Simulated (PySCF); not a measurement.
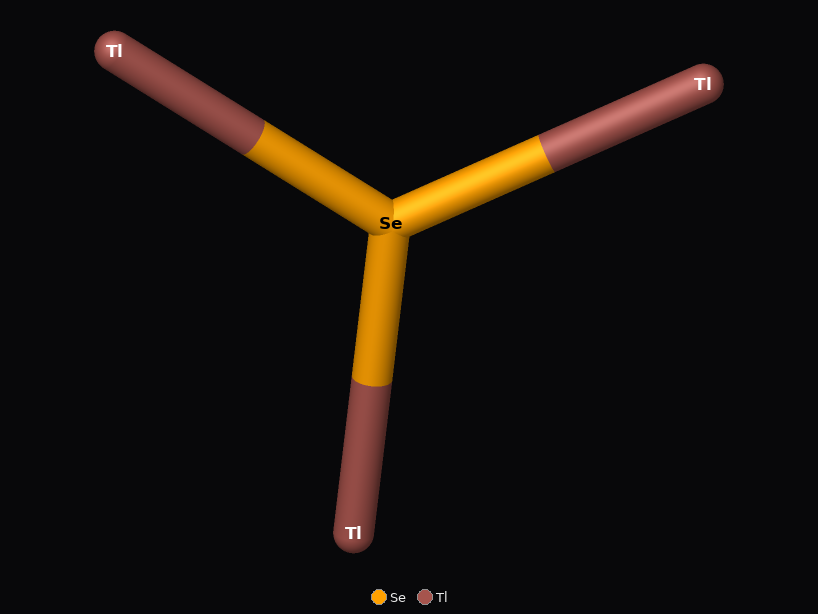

The species has charge +1 and is a spin singlet. The geometry was computed by an optimisation with B3LYP/def2-SVP with core potentials. Properties computed with RKS-based B3LYP, Se def2-SVP, Tl def2-SVP with ECP60; scalar-relativistic core potentials; density fitting (PySCF 2.14.0).

Predict the main results.

The species is Tl₃Se⁺.
- HOMO energy (Kohn–Sham orbital): −9.49 eV
- LUMO energy (Kohn–Sham orbital): −5.51 eV
- HOMO–LUMO gap: 3.99 eV
- mean static polarisability: 159.1 bohr³
- harmonic zero-point energy: 2.8 kJ/mol

The run warned: a mode under 25 cm-1 is near the numerical noise.

Its softest mode lies under 30 cm⁻¹, so another, bent or twisted shape can't be ruled out.

Timing: the PySCF run behind this (4 atoms in its input) took 47 s of wall time on 2 threads of Arm Neoverse V1. The host was shared, so the time is rough.
